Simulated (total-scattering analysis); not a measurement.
# From S(Q) to G(r): range and window, shown on acetonitrile

Acetonitrile at 300 K, in a periodic box of 96 atoms; ab initio molecular dynamics, DFT, revPBE-D3(BJ), plane waves, PAW, Langevin thermostat, no spin, fixed volume, run in the unnamed code. The density is 0.78 g/cm³. All curves are averages over 0.5 ps. That is long enough for bond lengths and angles, too short for slow changes of the network. It starts from the last frame of a classical run.

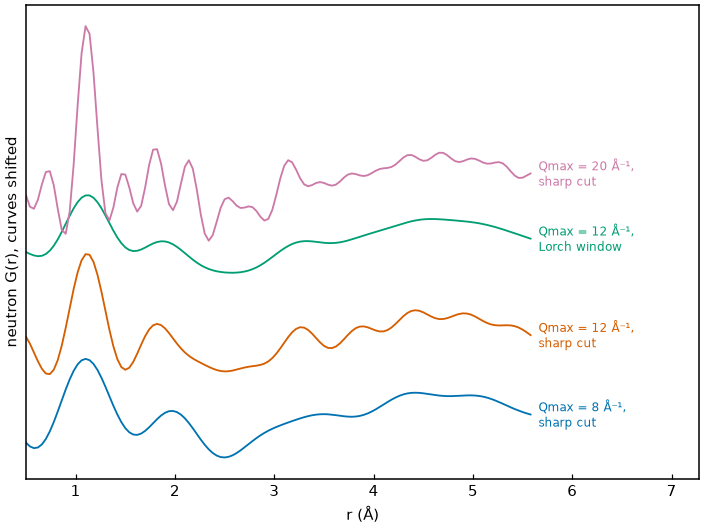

G(r) is the sine transform of Q(S(Q) − 1), and S(Q) is only known up to some Qmax. With a sharp cut and a larger Qmax narrow peaks get sharper: the one at 1.10 Å rises from 2.1 Å⁻² at 8 Å⁻¹ to 5.6 Å⁻² at 20 Å⁻¹.

Unless a measurement is named, the values are calculated.

The run (unnamed code, dynamics of 663 steps, revPBE-D3(BJ), H3C2N, 96 atoms, k-mesh 1×1×1, cutoff 420 eV) took 61 min on 4 threads of Arm Neoverse V1, shared host.
